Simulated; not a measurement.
# Sn2As: one candidate structure

Where does Sn2As go from the start given, Fe2P type (P-62m, No. 189)?

Program: an electronic-structure code. Level of theory: DFT PBE, scalar-relativistic, plane waves, PAW. These are calculated values, not measurements.

## Step 1: Starting point

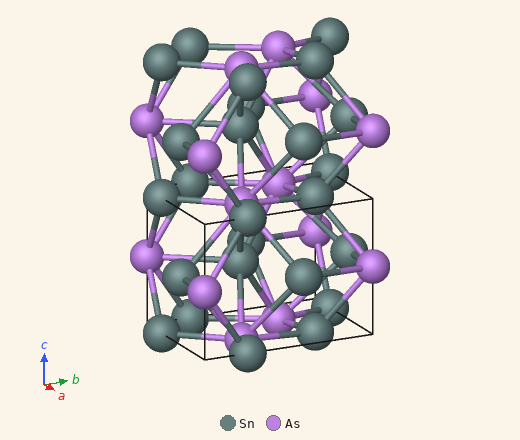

The starting structure, seen slightly off an axis (tin teal, arsenic purple). 1×1×2 cells are drawn. Atoms on the faces are drawn again on the opposite ones.

As a file:

```cif
data_structure
_symmetry_space_group_name_H-M 'P-62m'
_symmetry_Int_Tables_number 189
_cell_length_a 7.1779
_cell_length_b 7.1779
_cell_length_c 4.1978
_cell_angle_alpha 90.000
_cell_angle_beta 90.000
_cell_angle_gamma 120.000
_cell_volume 187.30
loop_
_atom_site_label
_atom_site_type_symbol
_atom_site_symmetry_multiplicity
_atom_site_Wyckoff_symbol
_atom_site_fract_x
_atom_site_fract_y
_atom_site_fract_z
_atom_site_occupancy
Sn1 Sn 3 f 0.25601 0.00000 0.00000 1
Sn2 Sn 3 g 0.58901 0.00000 0.50000 1
As1 As 2 c 0.33333 0.66667 0.00000 1
As2 As 1 b 0.00000 0.00000 0.50000 1
```

## Step 2: A first look at the start

File input.yaml:

```yaml
crystal:
  lattice:
    - [7.1778930331, 0.0, 0.0]
    - [-3.5889465166, 6.2162377124, 0.0]
    - [0.0, 0.0, 4.1977915117]
  atoms:
    - { symbol: Sn, position: [0.256005, 0.0, 0.0] }
    - { symbol: Sn, position: [0.743995, 0.743995, 0.0] }
    - { symbol: Sn, position: [0.0, 0.256005, 0.0] }
    - { symbol: Sn, position: [0.589005, 0.0, 0.5] }
    - { symbol: Sn, position: [0.410995, 0.410995, 0.5] }
    - { symbol: Sn, position: [0.0, 0.589005, 0.5] }
    - { symbol: As, position: [0.3333333333, 0.6666666667, 0.0] }
    - { symbol: As, position: [0.6666666667, 0.3333333333, 0.0] }
    - { symbol: As, position: [0.0, 0.0, 0.5] }
basis:
  ecutwfc: 420
kpoints:
  mp_grid: { grid: [3, 3, 4] }
hamiltonian:
  xc: pbe
scf:
  occupations: { method: gaussian, width: 0.1 }
  lower_state_search: "off"
output:
  forces: true
  stress: true
  eigenvalues: true
```

Command:

```sh
$ dft run input.yaml --threads 1 --pin off --max-ram 2560MiB --backend cpu --events-out ev --progress --plain --runs-dir out
```

The log of the run, shortened:

```text
[...]
SCF converged after 8 iterations
Free energy (F): -50709.677143 eV
[...]
E sigma→0 (E₀):  -50709.659512 eV
Entropy (-TS):   -0.035262 eV (-3.918 meV/atom)
Fermi energy:    14.369301 eV
[...]
--- Forces (eV/Å), atoms counted from 1 ---
  atom   1  Sn     0.27107388     0.00000000    -0.00000000
  atom   2  Sn    -0.13553694    -0.23475687    -0.00000000
  atom   3  Sn    -0.13553694     0.23475687     0.00000000
  atom   4  Sn    -0.16946347    -0.00000000     0.00000000
  atom   5  Sn     0.08473173     0.14675967    -0.00000000
  atom   6  Sn     0.08473173    -0.14675967     0.00000000
  atom   7  As     0.00000000     0.00000000    -0.00000000
  atom   8  As     0.00000000     0.00000000     0.00000000
[...]
--- Stress (GPa, compression-positive) ---
       22.226158       0.000000      -0.000000
        0.000000      22.226158      -0.000000
       -0.000000      -0.000000      17.541426
  P = ⅓ Tr σ = 20.6646 GPa (206.646 kbar)
--- Band table (eV; the first three rows and the last of 9) ---
[...]
```

It took 30 s on 1 thread of an x86-64 CPU, shared host; peak memory 0.46 GiB.

From the probe: pressure 20.7 GPa, largest force 0.27 eV/Å, gap on this mesh none (metal). Stress or forces are large, so a loose relaxation on a coarse mesh comes first.

## Step 3: A loose first relaxation

input.yaml: that of step 2 with these lines changed.

```diff
@@ -28 +28,6 @@
   eigenvalues: true
+relax:
+  adjacent_minimum: "off"
+  f_tol: 0.04
+  max_steps: 70
+  cell: { stress_tol: 0.4 }
```

Command:

```sh
$ dft run input.yaml --threads 1 --pin off --max-ram 2560MiB --backend cpu --events-out ev --progress --plain --runs-dir out
```

The log of the run:

```text
Warning: RAYON_NUM_THREADS=1 ignored (pool sized by the plan → 1); use --threads N
Engine: dft, x86_64-unknown-linux-gnu
Pseudopotentials: kind: paw
Pseudopotential: Sn, paw, valence charge 14, recommended cutoff 420 eV (normal), Sn.paw
Pseudopotential: As, paw, valence charge 15, recommended cutoff 420 eV (normal), As.paw
Functional definition: PBE
  parameter kappa = 0.804
  parameter beta = 0.06672455060314922
  exchange = pbe_x(kappa = kappa, mu = beta*pi^2/3)
  correlation = pbe_c(beta = beta)
Crystal: 9 atoms, lattice volume = 187.303 Å³
Basis set: ecut = 420 eV, 3609 PW (Γ), exchange–correlation on 96×96×60 points (8 copies of the dense FFT grid, shifted against one another)
Bands: 78, of which v1, the nominal top of the filled ones, is band 65 counted from 1 (64 counted from 0)
Symmetry: 12 space group operations
Space group: P-62m (ITA 189), of the structure as read, at distance tolerance 5.7e-5 Å
k-points: 9 of 36 (time reversal used)
Non-local potential: Sn, projectors of the file, l = 0: 2, l = 1: 2, l = 2: 2, l = 3: 2
Non-local potential: As, projectors of the file, l = 0: 2, l = 1: 2, l = 2: 3, l = 3: 1
PAW form: soft (Blöchl's): semilocal exchange-correlation on the pseudo side does not see the compensation charge
PAW one-centre angular grid: Sn, 590 points (default); XC on 64 Gauss nodes
PAW one-centre angular grid: As, 590 points (default); XC on 64 Gauss nodes
Initial density: superposition of atomic densities (neutral atoms: chi_scale 0, normalization atom), corrected by the library's trained network
Initial wavefunctions: pseudopotential atomic-orbital guess
Functional: x = pbe(κ = 0.804, μ = 0.2195149727645171), c = pbe(β = 0.06672455060314922)
SCF iter   1: F=—  HF=-50709.686841 eV  |F-HF|=—  |Δ(HF+E_count)|=         —  Δρ=2.60e-3  dr2=2.39e-2  ethr=1.77e-3  ⟨swp⟩=6.8  Hψ=2746  notcnv=0  defer=3
preconditioner: auto → Kerker (q_TF=auto, 2.564 Å⁻¹)  [metal: Δε(μ)=0.082 eV  Ē_g=18.297 eV  σ=0.100 eV  W_gap=0.40  n_scr=56 (ndim 8)  ℏωp=27.0 eV  f_vac=0.000  D(μ)=6.79/eV (n_scr^D=56)]
SCF iter   2: F=—  HF=-50709.677971 eV  |F-HF|=—  |Δ(HF+E_count)|=   8.87e-3  Δρ=1.51e-3  dr2=7.43e-3  ethr=1.85e-5  ⟨swp⟩=2.1  Hψ=1285  notcnv=0  defer=3
SCF iter   3: F=—  HF=-50709.677399 eV  |F-HF|=—  |Δ(HF+E_count)|=   5.72e-4  Δρ=5.77e-4  dr2=1.15e-3  ethr=5.76e-6  ⟨swp⟩=2.0  Hψ=1185  notcnv=0  defer=3
SCF iter   4: F=—  HF=-50709.677143 eV  |F-HF|=—  |Δ(HF+E_count)|=   2.56e-4  Δρ=2.43e-4  dr2=1.23e-4  ethr=8.90e-7  ⟨swp⟩=2.0  Hψ=1238  notcnv=0  defer=3
SCF iter   5: F=—  HF=-50709.677116 eV  |F-HF|=—  |Δ(HF+E_count)|=   2.73e-5  Δρ=1.01e-4  dr2=2.61e-5  ethr=9.50e-8  ⟨swp⟩=2.0  Hψ=1236  notcnv=0  defer=3
SCF iter   6: F=—  HF=-50709.677144 eV  |F-HF|=—  |Δ(HF+E_count)|=   2.82e-5  Δρ=3.24e-5  dr2=2.17e-6  ethr=2.02e-8  ⟨swp⟩=2.0  Hψ=1237  notcnv=0  defer=3
SCF iter   7: F=—  HF=-50709.677143 eV  |F-HF|=—  |Δ(HF+E_count)|=   8.08e-7  Δρ=8.66e-6  dr2=2.19e-7  ethr=1.68e-9  ⟨swp⟩=2.0  Hψ=1237  notcnv=0  defer=3
SCF iter   8: F=-50709.677143 eV  HF=-50709.677143 eV  |F-HF|=9.75e-8  |Δ(HF+E_count)|=   3.40e-8  Δρ=3.64e-6  dr2=5.53e-8  ethr=7.75e-11  ⟨swp⟩=9.6  Hψ=3231  notcnv=0
SCF 1 converged in 8 iterations: F = -50709.677143 eV  dr2 = 5.53e-8
relax step   1: F+E_penalty+E_count = -50709.67714325 eV  Δ(F+E_penalty+E_count) = +0.000e0 eV  max|allowed force component| = 2.711e-1 eV/Å  Δτ_max = 0.0000 Å  P = +20.665 GPa  Ω = 187.303 Å³  (8 SCF iters, dr2 threshold 1.00e-7 eV, accepted)
[... from here on, the SCF cycles and remarks between the steps are left out ...]
relax step   2: F+E_penalty+E_count = -50711.86701748 eV  Δ(F+E_penalty+E_count) = -2.190e0 eV  max|allowed force component| = 3.652e-2 eV/Å  Δτ_max = 0.0287 Å  P = +7.039 GPa  Ω = 213.629 Å³  energy of the carried Pulay correction = -8.968e-3 eV  (7 SCF iters, dr2 threshold 9.00e-7 eV, accepted)
relax step   3: F+E_penalty+E_count = -50712.32471149 eV  Δ(F+E_penalty+E_count) = -4.577e-1 eV  max|allowed force component| = 1.737e-2 eV/Å  Δτ_max = 0.0167 Å  P = +1.923 GPa  Ω = 230.186 Å³  energy of the carried Pulay correction = -1.403e-2 eV  (6 SCF iters, dr2 threshold 9.00e-7 eV, accepted)
relax step   4: F+E_penalty+E_count = -50712.37754187 eV  Δ(F+E_penalty+E_count) = -5.283e-2 eV  max|allowed force component| = 2.320e-2 eV/Å  Δτ_max = 0.0124 Å  P = +0.349 GPa  Ω = 237.002 Å³  energy of the carried Pulay correction = -1.601e-2 eV  (6 SCF iters, dr2 threshold 9.00e-7 eV, accepted)
relax step   5: F+E_penalty+E_count = -50712.39566686 eV  Δ(F+E_penalty+E_count) = -1.812e-2 eV  max|allowed force component| = 3.775e-2 eV/Å  Δτ_max = 0.0110 Å  P = +0.047 GPa  Ω = 238.279 Å³  energy of the carried Pulay correction = -1.637e-2 eV  (6 SCF iters, dr2 threshold 8.90e-7 eV, accepted)
relax step   6: F+E_penalty+E_count = -50712.42367641 eV  Δ(F+E_penalty+E_count) = -2.801e-2 eV  max|allowed force component| = 4.285e-2 eV/Å  Δτ_max = 0.0139 Å  P = -0.370 GPa  Ω = 239.230 Å³  energy of the carried Pulay correction = -1.664e-2 eV  (6 SCF iters, dr2 threshold 9.00e-7 eV, accepted)
relax step   7: F+E_penalty+E_count = -50712.48033527 eV  Δ(F+E_penalty+E_count) = -5.666e-2 eV  max|allowed force component| = 1.219e-1 eV/Å  Δτ_max = 0.0210 Å  P = -0.880 GPa  Ω = 236.738 Å³  energy of the carried Pulay correction = -1.593e-2 eV  (7 SCF iters, dr2 threshold 9.00e-7 eV, accepted)
relax step   8: F+E_penalty+E_count = -50712.50068500 eV  Δ(F+E_penalty+E_count) = -2.035e-2 eV  max|allowed force component| = 1.795e-1 eV/Å  Δτ_max = 0.0300 Å  P = -0.510 GPa  Ω = 230.492 Å³  energy of the carried Pulay correction = -1.412e-2 eV  (7 SCF iters, dr2 threshold 9.00e-7 eV, accepted)
relax step   9: F+E_penalty+E_count = -50712.55190287 eV  Δ(F+E_penalty+E_count) = -5.122e-2 eV  max|allowed force component| = 1.384e-1 eV/Å  Δτ_max = 0.0999 Å  P = +0.032 GPa  Ω = 229.747 Å³  energy of the carried Pulay correction = -1.390e-2 eV  (6 SCF iters, dr2 threshold 9.00e-7 eV, accepted)
relax step  10: F+E_penalty+E_count = -50712.55851367 eV  Δ(F+E_penalty+E_count) = -6.611e-3 eV  max|allowed force component| = 9.460e-2 eV/Å  Δτ_max = 0.0198 Å  P = -0.060 GPa  Ω = 230.770 Å³  energy of the carried Pulay correction = -1.421e-2 eV  (5 SCF iters, dr2 threshold 9.00e-7 eV, accepted)
relax step  11: F+E_penalty+E_count = -50712.56127954 eV  Δ(F+E_penalty+E_count) = -2.766e-3 eV  max|allowed force component| = 1.061e-2 eV/Å  Δτ_max = 0.0340 Å  P = -0.218 GPa  Ω = 231.488 Å³  energy of the carried Pulay correction = -1.442e-2 eV  (6 SCF iters, dr2 threshold 5.59e-7 eV, accepted)
relax step  12: F+E_penalty+E_count = -50712.60251174 eV  Δ(F+E_penalty+E_count) = -4.123e-2 eV  max|allowed force component| = 1.252e-2 eV/Å  Δτ_max = 0.0000 Å  P = +0.061 GPa  Ω = 231.488 Å³  stress off target by 8.34e-2 GPa  SCF on the basis re-selected at this cell (its energy is not comparable with the rows above)  (6 SCF iters)
basis re-selected at this cell: Δ(F+E_penalty+E_count) = -4.123e-2 eV, ΔP = +0.278 GPa vs the last step (what re-selecting the basis moved, of the pressure what is left beyond the Pulay correction that the steps carried, after the strain that the cell walked since its last selection, with what the two solves' SCF thresholds leave and, on support functions, any second-order correction that the steps lacked; it is no measure of the basis error at this ecutwfc). The dense FFT grid was sized anew with the basis: this SCF ran on 60×60×27 points, the steps before it on 48×48×30, so part of this shift can come from that change (see relax.cell in the input reference). This SCF's stress stands 8.34e-2 GPa from its target on what of the cell is left free (relax.cell.stress_tol is 4.00e-1 GPa) and its largest allowed force component is 1.25e-2 eV/Å (relax.f_tol is 4.00e-2 eV/Å): within both
SCF converged after 6 iterations
Free energy (F): -50712.602512 eV
Harris-Foulkes:  -50712.602512 eV  (|F-HF|=1.46e-11)
Internal energy: -50712.572507 eV  (E = F + TS)
E sigma→0 (E₀):  -50712.587510 eV
Entropy (-TS):   -0.030004 eV (-3.334 meV/atom)
Fermi energy:    10.476981 eV
--- Per-component energies (eV) ---
  E_band       = -1205.941345
  E_kinetic    = 1419.752562
  E_local      = -10159.525523  (includes V_loc(G=0)·N_el)
  E_nonlocal   = -2209.542692
  E_hartree    = 5985.552869
  E_xc         = -2534.464927
  E_vxc        = -814.448188  (∫ρ·V_xc dr)
  E_paw        = -30309.721095  (= ΣΔE_a)
  E_vpaw       = -1413.282700  (= ΣTr[D̂ρ^β])
  E_aug_tail   = 0.000022  (compensation charges beyond the density's cutoff)
  E_ewald      = -12904.623723
  E_smearing   = -0.030004  (= −TS)
  E_closure    = 0.000000  (closes the sum)
  Σ components = -50712.602512   (vs F -50712.602512, Δ=0.00e0)
--- Forces (eV/Å), atoms counted from 1 ---
  atom   1  Sn    -0.01252389    -0.00000000    -0.00000000
  atom   2  Sn     0.00626194     0.01084601    -0.00000000
  atom   3  Sn     0.00626194    -0.01084601     0.00000000
  atom   4  Sn     0.01046200     0.00000000     0.00000000
  atom   5  Sn    -0.00523100    -0.00906036     0.00000000
  atom   6  Sn    -0.00523100     0.00906036    -0.00000000
  atom   7  As     0.00000000     0.00000000     0.00000000
  atom   8  As     0.00000000     0.00000000     0.00000000
  atom   9  As     0.00000000     0.00000000     0.00000000
  max |Σ_I F_I| component: 5.12e-17 eV/Å
--- Stress (GPa, compression-positive) ---
        0.083376      -0.000000       0.000000
       -0.000000       0.083376       0.000000
        0.000000       0.000000       0.015044
  P = ⅓ Tr σ = 0.0606 GPa (0.606 kbar)
--- Band table (eV; the first three rows and the last of 9) ---
  k-point 0: bands = ["-25.3872", "-25.3872", "-25.3662", "-25.3662", "-25.3571", "-25.1623", "-25.1623", "-25.1623", "-25.1623", "-25.1151", "-25.1151", "-25.1151", "-25.1151", "-25.1002", "-25.1001", "-11.1165", "-11.1054", "-11.1054", "-11.0960", "-11.0915", "-11.0915", "-11.0841", "-11.0813", "-11.0720", "-11.0720", "-11.0549", "-11.0548", "-11.0548", "-11.0544", "-11.0544", "-11.0323", "-11.0323", "-11.0250", "-11.0176", "-11.0176", "-11.0082", "-11.0082", "-11.0000", "-10.9974", "-10.9927", "-10.9865", "-10.9865", "-10.9534", "-10.9512", "-10.9512", "-1.9927", "-0.8342", "-0.4208", "1.9973", "1.9973", "2.7859", "2.7859", "4.2978", "6.5566", "7.6482", "7.6482", "8.1129", "9.2369", "9.2369", "9.4702", "9.8188", "10.0528", "10.0528", "10.2220", "10.5110", "10.6709", "10.6709", "11.9993", "11.9993", "12.8151", "12.9090", "12.9090", "13.2130", "13.4166", "13.4166", "14.2024", "14.4080", "14.6922"]
[... 3 lines left out ...]
--- Relaxed structure (11 steps of the walk, 11 accepted, 1 SCFs on fresh bases) ---
  F+E_penalty+E_count = -50712.60251174 eV   max|allowed force component| = 1.252e-2 eV/Å   (the final SCF, on the basis selected at the relaxed cell)
  cell:  # Å, volume = 231.4878 Å³
    - [8.203933868643443, 3.299408699738967e-11, -4.755939219465832e-29]
    - [-4.101966934350295, 7.104815141196272, -1.0241024842899728e-17]
    - [-7.369548490396478e-34, -6.915708366699499e-18, 3.971486987207794]
  atoms:
    - { symbol: Sn, position: [0.2639194314027179, 9.080702989047232e-19, -1.0068060482147939e-30] }
    - { symbol: Sn, position: [0.736080568597282, 0.7360805685972818, 2.1686299304938136e-19] }
    - { symbol: Sn, position: [2.7755575615628914e-17, 0.2639194314027179, -2.168629930483738e-19] }
    - { symbol: Sn, position: [0.575537669820363, -8.469253130274847e-19, 0.49999999999999994] }
    - { symbol: Sn, position: [0.42446233017963686, 0.4244623301796368, 0.49999999999999994] }
    - { symbol: Sn, position: [1.1126564828606255e-16, 0.5755376698203631, 0.49999999999999994] }
    - { symbol: As, position: [0.33333333333333337, 0.6666666666666666, 3.851859888774472e-34] }
    - { symbol: As, position: [0.6666666666666667, 0.33333333333333326, 0.0] }
    - { symbol: As, position: [5.572716867250495e-19, 2.0154567790378368e-19, 0.49999999999999994] }
```

Run time: 6.9 min. Hardware: 1 thread of an x86-64 CPU, shared host; peak memory 0.53 GiB.

Relaxation path:

```
step  E - E(step 1) (eV/cell)  largest force component (eV/Å)  pressure (GPa)  volume (Å³)
   1                   0.0000                          0.2711           20.66       187.30
   2                  -2.1899                          0.0365            7.04       213.63
   3                  -2.6476                          0.0174            1.92       230.19
   4                  -2.7004                          0.0232            0.35       237.00
   5                  -2.7185                          0.0378            0.05       238.28
   6                  -2.7465                          0.0428           -0.37       239.23
   7                  -2.8032                          0.1219           -0.88       236.74
   8                  -2.8235                          0.1795           -0.51       230.49
   9                  -2.8748                          0.1384            0.03       229.75
  10                  -2.8814                          0.0946           -0.06       230.77
  11                  -2.8841                          0.0106           -0.22       231.49
  12                  -2.9254                          0.0125            0.06       231.49
```

Step 1 is the start. Step 12 repeats the geometry before it on a plane-wave basis chosen anew for that cell, so its energy need not be comparable with the rows above.

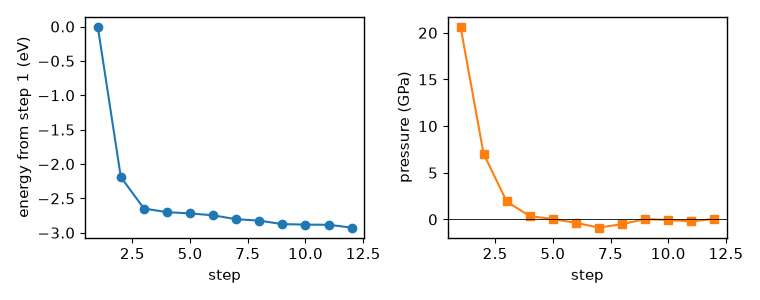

Energy and pressure along the relaxation.

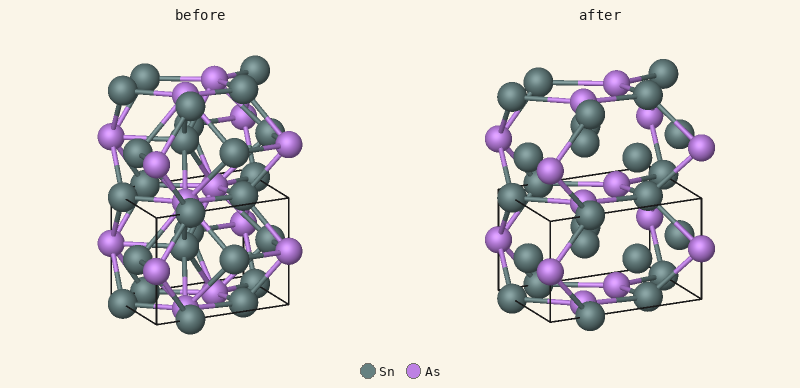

Before and after, at one scale.

|  | before | after | change |
| --- | --- | --- | --- |
| a (Å) | 7.178 | 8.204 | +14.3 % |
| b (Å) | 7.178 | 8.204 | +14.3 % |
| c (Å) | 4.198 | 3.971 | -5.4 % |
| volume (Å³/atom) | 20.81 | 25.72 | +23.6 % |
| shortest distance (Å) | 2.713 | 2.938 | +8.3 % |
| space group (0.01 Å) | P-62m | P-62m | same |

The run keeps the 12 symmetry operations of the start, so it could not have lowered the symmetry.

(Continued in part 2 of 3.)
